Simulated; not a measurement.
## λ, α²F and ρ(T) of Ti2CO (TiC-TiO rocksalt ordered along 001)

Question: is the lattice of Ti2CO (TiC-TiO rocksalt ordered along 001) stable, and if so, what are its coupling constant and resistivity?

Calculated with an electronic-structure code; DFT PBE, scalar-relativistic, plane waves, PAW.

The structure was built from a prototype and need not be the compound's stable phase.

### Step 1. Set-up

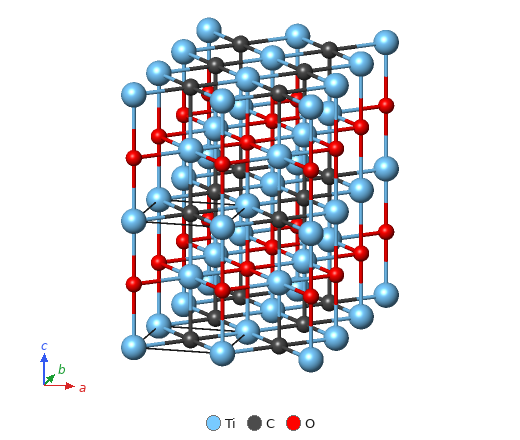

The cell as given, slightly off an axis (titanium blue, carbon dark grey, oxygen red). 2×3×2 cells are drawn. Some periodic images of atoms are drawn too.

### Step 2. Rough relaxation

Large forces or a large pressure at the start call for a first relaxation with loose thresholds.

input.yaml reads:

```yaml
crystal:
  lattice:
    - [2.1275, 2.1275, 0.0]
    - [-2.1275, 2.1275, 0.0]
    - [0.0, 0.0, 4.255]
  atoms:
    - { symbol: Ti, position: [0.0, 0.0, 0.0] }
    - { symbol: C, position: [0.5, 0.5, 0.0] }
    - { symbol: Ti, position: [0.5, 0.5, 0.5] }
    - { symbol: O, position: [0.0, 0.0, 0.5] }
kpoints:
  mp_grid: { grid: [6, 6, 6] }
hamiltonian:
  xc: pbe
scf:
  occupations: { method: gaussian, width: 0.1 }
output:
  forces: true
  stress: true
  eigenvalues: true
relax:
  adjacent_minimum: "off"
  f_tol: 0.05
  max_steps: 80
  cell: { stress_tol: 0.5 }
```

Started as:

```
$ dft run input.yaml --threads 4 --pin off --max-ram 16384MiB --backend cpu --events-out ev --progress --plain --runs-dir out
```

Numbers of over 12 decimals in the logs are rounded to 6 here.

Output:

```text
The last accepted step is kept in <dir> (removed where the run ends without a failure and the disk answers)
Engine: dft, aarch64-unknown-linux-gnu
Pseudopotentials: kind: paw
Pseudopotential: Ti, paw, valence charge 12, recommended cutoff 420 eV (normal), Ti.paw
Pseudopotential: C, paw, valence charge 4, recommended cutoff 420 eV (normal), C.paw
Pseudopotential: O, paw, valence charge 6, recommended cutoff 420 eV (normal), O.paw
Functional definition: PBE
  parameter kappa = 0.804
  parameter beta = 0.066725
  exchange = pbe_x(kappa = kappa, mu = beta*pi^2/3)
  correlation = pbe_c(beta = beta)
Crystal: 4 atoms, lattice volume = 38.518 Å³
Basis set: ecut = 420 eV, 727 PW (Γ), exchange–correlation on 48×48×60 points (8 copies of the dense FFT grid, shifted against one another)
Bands: 21, of which v1, the nominal top of the filled ones, is band 17 counted from 1 (16 counted from 0)
Symmetry: 16 space group operations
Space group: P4/mmm (ITA 123), of the structure as read, at distance tolerance 3.4e-5 Å
k-points: 40 of 216
Non-local potential: Ti, projectors of the file, l = 0: 3, l = 1: 2, l = 2: 3, l = 3: 1
Non-local potential: C, projectors of the file, l = 0: 2, l = 1: 2, l = 2: 1
Non-local potential: O, projectors of the file, l = 0: 2, l = 1: 2, l = 2: 1
PAW form: soft (Blöchl's): semilocal exchange-correlation on the pseudo side does not see the compensation charge
PAW one-centre angular grid: Ti, 590 points (default); XC on 64 Gauss nodes
PAW one-centre angular grid: C, 110 points (default); XC on 64 Gauss nodes
PAW one-centre angular grid: O, 110 points (default); XC on 64 Gauss nodes
Initial density: superposition of atomic densities (neutral atoms: chi_scale 0, normalization atom), corrected by the library's trained network
Initial wavefunctions: pseudopotential atomic-orbital guess
Functional: x = pbe(κ = 0.804, μ = 0.219515), c = pbe(β = 0.066725)
SCF iter   1: F=—  HF=-5821.909091 eV  |F-HF|=—  |Δ(HF+E_count)|=         —  Δρ=8.27e-3  dr2=4.79e-2  ethr=1.77e-3  ⟨swp⟩=4.5  Hψ=3511  notcnv=0
preconditioner: auto → Kerker (q_TF=auto, 2.672 Å⁻¹)  [metal: Δε(μ)=0.036 eV  Ē_g=8.717 eV  σ=0.100 eV  W_gap=0.20  n_scr=14 (ndim 8)  ℏωp=25.4 eV  f_vac=0.000  D(μ)=3.11/eV (n_scr^D=36)]
SCF iter   2: F=—  HF=-5821.903354 eV  |F-HF|=—  |Δ(HF+E_count)|=   5.74e-3  Δρ=3.39e-3  dr2=1.13e-2  ethr=1.41e-4  ⟨swp⟩=1.0  Hψ=1160  notcnv=0
SCF iter   3: F=—  HF=-5821.901847 eV  |F-HF|=—  |Δ(HF+E_count)|=   1.51e-3  Δρ=9.97e-4  dr2=7.20e-4  ethr=3.33e-5  ⟨swp⟩=1.8  Hψ=955  notcnv=0
SCF iter   4: F=—  HF=-5821.901667 eV  |F-HF|=—  |Δ(HF+E_count)|=   1.80e-4  Δρ=3.17e-4  dr2=4.01e-5  ethr=2.12e-6  ⟨swp⟩=2.4  Hψ=1220  notcnv=0
SCF iter   5: F=—  HF=-5821.901568 eV  |F-HF|=—  |Δ(HF+E_count)|=   9.87e-5  Δρ=7.34e-5  dr2=1.57e-6  ethr=1.18e-7  ⟨swp⟩=2.1  Hψ=1272  notcnv=0
SCF iter   6: F=-5821.901568 eV  HF=-5821.901569 eV  |F-HF|=3.57e-8  |Δ(HF+E_count)|=   2.79e-7  Δρ=1.98e-5  dr2=9.69e-8  ethr=2.94e-10  ⟨swp⟩=3.6  Hψ=3499  notcnv=0
SCF 1 converged in 6 iterations: F = -5821.901568 eV  dr2 = 9.69e-8
  greatest PAW one-centre occupation: 0.999 electrons in one spin orbital (limit 2), on the Ti atom at site 0 (counted from 0), in its partial waves of l = 0
relax step   1: F+E_penalty+E_count = -5821.90156850 eV  Δ(F+E_penalty+E_count) = +0.000e0 eV  max|allowed force component| = 1.410e-29 eV/Å  Δτ_max = 0.0000 Å  P = +8.522 GPa  Ω = 38.518 Å³  (6 SCF iters, dr2 threshold 1.00e-7 eV, accepted)
Crystal: 4 atoms, lattice volume = 39.496 Å³
Basis set: ecut = 420 eV, 775 PW (Γ), exchange–correlation on 48×48×60 points (8 copies of the dense FFT grid, shifted against one another)
Initial density: handed on by an earlier stage of this run
Initial wavefunctions: those handed on with the density
iter 1 solved again at ethr=1.24e-4 eV; its pass at ethr=3.10e-3 eV (dr2=4.22e-2 eV) is discarded
SCF iter   1: F=—  HF=-5821.936683 eV  |F-HF|=—  |Δ(HF+E_count)|=         —  Δρ=7.06e-3  dr2=4.25e-2  ethr=1.24e-4  ⟨swp⟩=1.0  Hψ=4917  notcnv=0
preconditioner: auto → Kerker (q_TF=auto, 2.661 Å⁻¹)  [metal: Δε(μ)=0.026 eV  Ē_g=8.573 eV  σ=0.100 eV  W_gap=0.15  n_scr=14 (ndim 8)  ℏωp=25.1 eV  f_vac=0.000  D(μ)=3.67/eV (n_scr^D=36)]
SCF iter   2: F=—  HF=-5821.931374 eV  |F-HF|=—  |Δ(HF+E_count)|=   5.31e-3  Δρ=2.60e-3  dr2=8.04e-3  ethr=1.24e-4  ⟨swp⟩=2.0  Hψ=930  notcnv=0
SCF iter   3: F=—  HF=-5821.930205 eV  |F-HF|=—  |Δ(HF+E_count)|=   1.17e-3  Δρ=7.97e-4  dr2=4.58e-4  ethr=2.37e-5  ⟨swp⟩=2.0  Hψ=963  notcnv=0
SCF iter   4: F=—  HF=-5821.930098 eV  |F-HF|=—  |Δ(HF+E_count)|=   1.07e-4  Δρ=2.18e-4  dr2=3.59e-5  ethr=1.35e-6  ⟨swp⟩=2.2  Hψ=1234  notcnv=0
SCF iter   5: F=—  HF=-5821.929977 eV  |F-HF|=—  |Δ(HF+E_count)|=   1.21e-4  Δρ=8.38e-5  dr2=1.95e-6  ethr=1.06e-7  ⟨swp⟩=2.2  Hψ=1296  notcnv=0
SCF iter   6: F=-5821.929977 eV  HF=-5821.929977 eV  |F-HF|=7.07e-8  |Δ(HF+E_count)|=   1.15e-7  Δρ=2.28e-5  dr2=1.38e-7  ethr=1.18e-9  ⟨swp⟩=5.3  Hψ=3471  notcnv=0
SCF 2 converged in 6 iterations: F = -5821.929977 eV  dr2 = 1.38e-7
relax step   2: F+E_penalty+E_count = -5821.92997702 eV  Δ(F+E_penalty+E_count) = -2.841e-2 eV  max|allowed force component| = 9.111e-29 eV/Å  Δτ_max = 0.0000 Å  P = +1.831 GPa  Ω = 39.496 Å³  energy of the carried Pulay correction = -2.808e-3 eV  (6 SCF iters, dr2 threshold 4.00e-7 eV, accepted)
Crystal: 4 atoms, lattice volume = 39.773 Å³
iter 1 solved again at ethr=9.87e-6 eV; its pass at ethr=3.10e-3 eV (dr2=3.36e-3 eV) is discarded
SCF iter   1: F=—  HF=-5821.931479 eV  |F-HF|=—  |Δ(HF+E_count)|=         —  Δρ=1.99e-3  dr2=3.40e-3  ethr=9.87e-6  ⟨swp⟩=1.0  Hψ=4299  notcnv=0
preconditioner: auto → Kerker (q_TF=auto, 2.658 Å⁻¹)  [metal: Δε(μ)=0.032 eV  Ē_g=8.519 eV  σ=0.100 eV  W_gap=0.18  n_scr=14 (ndim 8)  ℏωp=25.0 eV  f_vac=0.000  D(μ)=3.60/eV (n_scr^D=36)]
SCF iter   2: F=—  HF=-5821.931080 eV  |F-HF|=—  |Δ(HF+E_count)|=   3.99e-4  Δρ=7.74e-4  dr2=6.93e-4  ethr=9.87e-6  ⟨swp⟩=1.8  Hψ=895  notcnv=0
SCF iter   3: F=—  HF=-5821.930978 eV  |F-HF|=—  |Δ(HF+E_count)|=   1.02e-4  Δρ=2.02e-4  dr2=3.14e-5  ethr=2.04e-6  ⟨swp⟩=2.0  Hψ=969  notcnv=0
SCF iter   4: F=—  HF=-5821.930850 eV  |F-HF|=—  |Δ(HF+E_count)|=   1.28e-4  Δρ=5.45e-5  dr2=1.64e-6  ethr=9.24e-8  ⟨swp⟩=2.1  Hψ=1217  notcnv=0
iter 5 did not close the SCF: its close was put off for the readings that it lacked (scf_convergence_deferred on its scf_iter line)
SCF iter   5: F=-5821.930850 eV  HF=-5821.930850 eV  |F-HF|=4.92e-8  |Δ(HF+E_count)|=   3.02e-7  Δρ=1.92e-5  dr2=1.04e-7  ethr=4.84e-9  ⟨swp⟩=2.1  Hψ=1279  notcnv=0
SCF iter   6: F=-5821.930850 eV  HF=-5821.930850 eV  |F-HF|=5.00e-9  |Δ(HF+E_count)|=   4.76e-9  Δρ=5.32e-6  dr2=8.50e-9  ethr=3.06e-10  ⟨swp⟩=2.1  Hψ=2726  notcnv=0
SCF 3 converged in 6 iterations: F = -5821.930850 eV  dr2 = 8.50e-9
relax step   3: F+E_penalty+E_count = -5821.93084968 eV  Δ(F+E_penalty+E_count) = -8.727e-4 eV  max|allowed force component| = 1.479e-29 eV/Å  Δτ_max = 0.0000 Å  P = +0.085 GPa  Ω = 39.773 Å³  energy of the carried Pulay correction = -3.589e-3 eV  (6 SCF iters, dr2 threshold 4.00e-7 eV, accepted)
Initial wavefunctions: pseudopotential atomic-orbital guess (no wavefunctions were taken with the density)
iter 1 solved again at ethr=1.63e-8 eV; its pass at ethr=3.10e-3 eV (dr2=5.53e-6 eV) is discarded
SCF iter   1: F=—  HF=-5821.934917 eV  |F-HF|=—  |Δ(HF+E_count)|=         —  Δρ=4.03e-4  dr2=5.31e-6  ethr=1.63e-8  ⟨swp⟩=2.9  Hψ=5541  notcnv=0
preconditioner: auto → Kerker (q_TF=auto, 2.658 Å⁻¹)  [metal: Δε(μ)=0.016 eV  Ē_g=8.544 eV  σ=0.100 eV  W_gap=0.09  n_scr=14 (ndim 8)  ℏωp=25.0 eV  f_vac=0.000  D(μ)=3.54/eV (n_scr^D=36)]
SCF iter   2: F=—  HF=-5821.934903 eV  |F-HF|=—  |Δ(HF+E_count)|=   1.36e-5  Δρ=2.01e-4  dr2=9.83e-7  ethr=1.56e-8  ⟨swp⟩=2.0  Hψ=1458  notcnv=0
SCF iter   3: F=—  HF=-5821.934937 eV  |F-HF|=—  |Δ(HF+E_count)|=   3.41e-5  Δρ=4.11e-5  dr2=6.07e-8  ethr=2.89e-9  ⟨swp⟩=2.0  Hψ=1042  notcnv=0
iter 4 did not close the SCF: its close was put off for the readings that it lacked (scf_convergence_deferred on its scf_iter line)
SCF iter   4: F=-5821.934939 eV  HF=-5821.934939 eV  |F-HF|=3.55e-9  |Δ(HF+E_count)|=   1.22e-6  Δρ=2.34e-6  dr2=4.01e-10  ethr=1.79e-10  ⟨swp⟩=2.0  Hψ=1096  notcnv=0
iter 5 did not close the SCF: its close was put off for the readings that it lacked (scf_convergence_deferred on its scf_iter line)
SCF iter   5: F=-5821.934939 eV  HF=-5821.934939 eV  |F-HF|=6.37e-12  |Δ(HF+E_count)|=   3.59e-9  Δρ=4.08e-7  dr2=6.37e-11  ethr=1.18e-12  ⟨swp⟩=2.0  Hψ=1120  notcnv=0
SCF iter   6: F=-5821.934939 eV  HF=-5821.934939 eV  |F-HF|=1.82e-12  |Δ(HF+E_count)|=  2.46e-11  Δρ=1.17e-7  dr2=4.99e-12  ethr=1.00e-12  ⟨swp⟩=1.8  Hψ=1938  notcnv=0
SCF 4 converged in 6 iterations: F = -5821.934939 eV  dr2 = 4.99e-12
relax step   4: F+E_penalty+E_count = -5821.93493870 eV  Δ(F+E_penalty+E_count) = -4.089e-3 eV  max|allowed force component| = 9.269e-30 eV/Å  Δτ_max = 0.0000 Å  P = +0.252 GPa  Ω = 39.773 Å³  stress off target by 2.99e-1 GPa  SCF on the basis re-selected at this cell (its energy is not comparable with the rows above)  (6 SCF iters)
basis re-selected at this cell: Δ(F+E_penalty+E_count) = -4.089e-3 eV, ΔP = +0.167 GPa vs the last step (what re-selecting the basis moved, of the pressure what is left beyond the Pulay correction that the steps carried, after the strain that the cell walked since its last selection, with what the two solves' SCF thresholds leave and, on support functions, any second-order correction that the steps lacked; it is no m [...]
SCF converged after 6 iterations
Free energy (F): -5821.934939 eV
Harris-Foulkes:  -5821.934939 eV  (|F-HF|=1.82e-12)
Internal energy: -5821.917217 eV  (E = F + TS)
E sigma→0 (E₀):  -5821.926078 eV
Entropy (-TS):   -0.017722 eV (-4.430 meV/atom)
Fermi energy:    16.430768 eV
--- Per-component energies (eV) ---
  E_band       = -211.764652
  E_kinetic    = 814.375380
  E_local      = -1696.625644  (includes V_loc(G=0)·N_el)
  E_nonlocal   = 88.185707
  E_hartree    = 683.612639
  E_xc         = -320.418839
  E_vxc        = -402.699957  (∫ρ·V_xc dr)
  E_paw        = -2351.332557  (= ΣΔE_a)
  E_vpaw       = -382.228091  (= ΣTr[D̂ρ^β])
  E_aug_tail   = 0.002687  (compensation charges beyond the density's cutoff)
  E_ewald      = -3039.716590
  E_smearing   = -0.017722  (= −TS)
  E_closure    = 0.000000  (closes the sum)
  Σ components = -5821.934939   (vs F -5821.934939, Δ=0.00e0)
--- Forces (eV/Å), atoms counted from 1 ---
  atom   1  Ti    -0.00000000     0.00000000     0.00000000
  atom   2  C      0.00000000     0.00000000     0.00000000
  atom   3  Ti     0.00000000    -0.00000000     0.00000000
  atom   4  O      0.00000000    -0.00000000     0.00000000
  max |Σ_I F_I| component: 1.34e-29 eV/Å
--- Stress (GPa, compression-positive) ---
        0.228319      -0.000000       0.000000
        0.000000       0.228319       0.000000
        0.000000       0.000000       0.299227
  P = ⅓ Tr σ = 0.2520 GPa (2.520 kbar)
--- Band table (eV; the first three rows and the last of 40) ---
  k-point 0: bands = [... 13 lower, 13.4826, 14.8193, 15.8665, 15.8665, 15.9091, 16.4548, 16.4548, 16.9807]
  k-point 1: bands = [... 13 lower, 13.6062, 13.6694, 15.4835, 15.4835, 15.7133, 16.9520, 16.9520, 17.0357]
  k-point 2: bands = [... 13 lower, 12.1645, 13.9488, 15.1018, 15.1018, 15.2310, 17.1748, 17.5954, 17.5954]
  k-point 39: bands = [... 13 lower, 12.2086, 12.2086, 12.6192, 16.6952, 16.6952, 18.0464, 18.0464, 18.1638]
--- Relaxed structure (3 steps of the walk, 3 accepted, 1 SCFs on fresh bases) ---
  F+E_penalty+E_count = -5821.93493870 eV   max|allowed force component| = 9.269e-30 eV/Å   (the final SCF, on the basis selected at the relaxed cell)
  cell:  # Å, volume = 39.7728 Å³
    - [2.149726, 2.149726, 0.0]
    - [-2.149726, 2.149726, 0.0]
    - [0.0, 0.0, 4.303189]
  atoms:
    - { symbol: Ti, position: [0, 0, 0.0] }
    - { symbol: C, position: [0.5, 0.5, 0.0] }
    - { symbol: Ti, position: [0.5, 0.5, 0.5] }
    - { symbol: O, position: [0, 0, 0.5] }
```

Run time: 2.8 s. Hardware: 4 threads of Arm Neoverse V1, shared host; peak memory 0.36 GiB.

This run has no spin polarisation, although Ti can carry a moment.

The steps of the relaxation:

```csv
step,energy less that of the first step (eV),largest force component (eV/Å),pressure (GPa),volume (Å³)
1,0.0000,0.0000,8.52,38.52
2,-0.0284,0.0000,1.83,39.50
3,-0.0293,0.0000,0.09,39.77
4*,-0.0334,0.0000,0.25,39.77
```

Relaxation steps marked * repeat the geometry before them on a plane-wave basis chosen anew for their cell, so energy and pressure can jump there.

The run keeps the 16 symmetry operations that it works with, so distortions that break them were not tested.

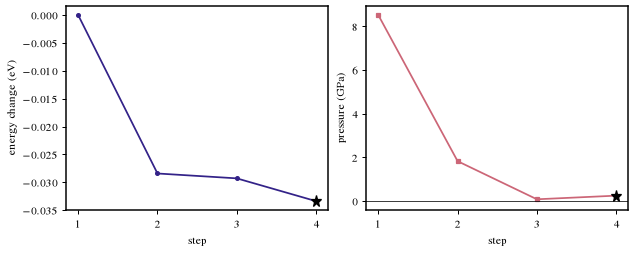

Energy and pressure along the relaxation. Stars mark steps on a basis chosen anew.

```csv
"conventional cell, symmetrised",before,after,change
a (Å),3.009,3.040,+1.0 %
b (Å),3.009,3.040,+1.0 %
c (Å),4.255,4.303,+1.1 %
volume (Å³/atom),9.63,9.94,+3.3 %
```

Final coordinates:

```cif
data_structure
_symmetry_space_group_name_H-M 'P 1'
_symmetry_Int_Tables_number 1
_cell_length_a 3.0402
_cell_length_b 3.0402
_cell_length_c 4.3032
_cell_angle_alpha 90.000
_cell_angle_beta 90.000
_cell_angle_gamma 90.000
_cell_volume 39.77
loop_
_atom_site_label
_atom_site_type_symbol
_atom_site_fract_x
_atom_site_fract_y
_atom_site_fract_z
_atom_site_occupancy
Ti1 Ti 0.00000 0.00000 0.00000 1
C2 C 0.50000 0.50000 0.00000 1
Ti3 Ti 0.50000 0.50000 0.50000 1
O4 O 0.00000 0.00000 0.50000 1
```

This step gave:

```yaml
pressure: 0.2520 GPa
volume_per_atom: 9.943 Å³
metallic_on_mesh: yes
gap_on_the_k_mesh: 0 eV
```

The largest force is now zero by symmetry and the largest stress component 0.30 GPa.

### Step 3. Relaxing cell and atoms

Lattice constant and positions set the bands and the force constants, so the cell is relaxed first.

input.yaml, the sections that differ from step 2:

```yaml
crystal:
  lattice:
    - [2.1497256764, 2.1497256764, 0.0]
    - [-2.1497256764, 2.1497256764, 0.0]
    - [0.0, 0.0, 4.3031889432]
  atoms:
    - { symbol: Ti, position: [0.0, 0.0, 0.0] }
    - { symbol: C, position: [0.5, 0.5, 0.0] }
    - { symbol: Ti, position: [0.5, 0.5, 0.5] }
    - { symbol: O, position: [0.0, 0.0, 0.5] }
kpoints:
  mp_grid: { grid: [10, 10, 8] }
relax:
  adjacent_minimum: "off"
  f_tol: 0.005
  max_steps: 80
  cell: { stress_tol: 0.05 }
# hamiltonian, scf, output: as in step 2
```

Output:

```text
[the first part of the log is left out]
  E_vpaw       = -382.198395  (= ΣTr[D̂ρ^β])
  E_aug_tail   = 0.002689  (compensation charges beyond the density's cutoff)
  E_ewald      = -3039.164998
  E_smearing   = -0.010328  (= −TS)
  E_closure    = 0.000000  (closes the sum)
  Σ components = -5821.952083   (vs F -5821.952083, Δ=0.00e0)
[...]
--- Stress (GPa, compression-positive) ---
        0.019659       0.000000       0.000000
       -0.000000       0.019659       0.000000
        0.000000       0.000000       0.030329
  P = ⅓ Tr σ = 0.0232 GPa (0.232 kbar)
--- Band table (eV; the first three rows and the last of 105) ---
[...]
--- Relaxed structure (3 steps of the walk, 3 accepted, 1 SCFs on fresh bases) ---
[...]
cell:  # Å, volume = 39.7949 Å³
    - [2.151340, 2.151340, 0.0]
    - [-2.151340, 2.151340, 0.0]
    - [0.0, 0.0, 4.299117]
  atoms:
    - { symbol: Ti, position: [0, 0, 0.0] }
    - { symbol: C, position: [0.5, 0.5, 0.0] }
    - { symbol: Ti, position: [0.5, 0.5, 0.500000] }
    - { symbol: O, position: [0, 0, 0.500000] }
```

The job ended after 6.2 s (4 threads; peak memory 0.41 GiB; 23 s of CPU time).

Little changed from the start: no atom moved by 0.005 Å and no cell edge by 0.1 %.

Numbers from this step:

| Item | Value |
| --- | --- |
| pressure | 0.02322 GPa |
| volume per atom | 9.949 Å³ |

The largest force is now zero by symmetry and the largest stress component 0.030 GPa.

### Step 4. Tight relaxation

No force is left; the cell is relaxed once more with another smearing and tight thresholds.

input.yaml reads:

```yaml
crystal:
  lattice:
    - [2.1513404923, 2.1513404923, 0.0]
    - [-2.1513404923, 2.1513404923, 0.0]
    - [0.0, 0.0, 4.2991168457]
  atoms:
    - { symbol: Ti, position: [0.0, 0.0, 0.0] }
    - { symbol: C, position: [0.5, 0.5, 0.0] }
    - { symbol: Ti, position: [0.5, 0.5, 0.5] }
    - { symbol: O, position: [0.0, 0.0, 0.5] }
kpoints:
  mp_grid: { grid: [10, 10, 6] }
hamiltonian:
  xc: pbe
scf:
  occupations: { method: methfessel_paxton, width: 0.2 }
output:
  forces: true
  stress: true
  eigenvalues: true
relax:
  adjacent_minimum: "off"
  f_tol: 0.001
  max_steps: 60
  cell: { stress_tol: 0.01 }
```

Output:

```text
[the first part of the log is left out]
  E_vpaw       = -382.179922  (= ΣTr[D̂ρ^β])
  E_aug_tail   = 0.002690  (compensation charges beyond the density's cutoff)
  E_ewald      = -3039.070527
  E_smearing   = -0.000273  (= −TS)
  E_closure    = -0.000000  (closes the sum)
  Σ components = -5821.943684   (vs F -5821.943684, Δ=0.00e0)
[...]
--- Stress (GPa, compression-positive) ---
       -0.008614       0.000000       0.000000
        0.000000      -0.008614       0.000000
        0.000000       0.000000       0.002450
  P = ⅓ Tr σ = -0.0049 GPa (-0.049 kbar)
--- Band table (eV; the first three rows and the last of 84) ---
[...]
--- Relaxed structure (4 steps of the walk, 4 accepted, 1 SCFs on fresh bases) ---
[...]
cell:  # Å, volume = 39.7978 Å³
    - [2.149256, 2.149256, 0.0]
    - [-2.149256, 2.149256, 0.0]
    - [0.0, 0.0, 4.307767]
  atoms:
    - { symbol: Ti, position: [0, 0, 0.0] }
    - { symbol: C, position: [0.5, 0.5, 0.0] }
    - { symbol: Ti, position: [0.5, 0.5, 0.500000] }
    - { symbol: O, position: [0, 0, 0.500000] }
```

Elapsed: 5.9 s, on 4 threads; peak memory 0.4 GiB; 21 s of CPU time.

Step by step:

```csv
step,energy less that of the first step (eV),largest force component (eV/Å),pressure (GPa),volume (Å³)
1,0.0000,0.0000,0.02,39.79
2,-0.0002,0.0000,0.00,39.80
3,-0.0003,0.0000,0.01,39.80
4,-0.0003,0.0000,-0.01,39.80
5,-0.0003,0.0000,0.00,39.80
```

The log counts 1 steps on a newly chosen plane-wave basis, not all of them marked here; energy and pressure can jump at such steps.

```csv
"conventional cell, symmetrised",before,after,change
a (Å),3.042,3.040,-0.1 %
b (Å),3.042,3.040,-0.1 %
c (Å),4.299,4.308,+0.2 %
volume (Å³/atom),9.95,9.95,+0.0 %
```

Final coordinates:

```xyz
4
Lattice="2.1493 2.1493 0.0000 -2.1493 2.1493 0.0000 0.0000 0.0000 4.3078" Properties=species:S:1:pos:R:3 pbc="T T T"
Ti    0.0000    0.0000    0.0000
C     0.0000    2.1493    0.0000
Ti    0.0000    2.1493    2.1539
O     0.0000    0.0000    2.1539
```

Numbers from this step:

```
pressure : -0.004926 GPa
```

The largest force is now zero by symmetry and the largest stress component 0.0086 GPa, small enough for phonons.

[end of part 1 of 3]

[Logs are printed without paths, hosts, clocks, repeated set-up lines and the standing remarks that a program may print on its own settings, such as how far it seeks lower states.]

[Hosts, paths, dates, database ids (printed as entryN), source tags and the programs' standing remarks are cut or masked in the printed files.]
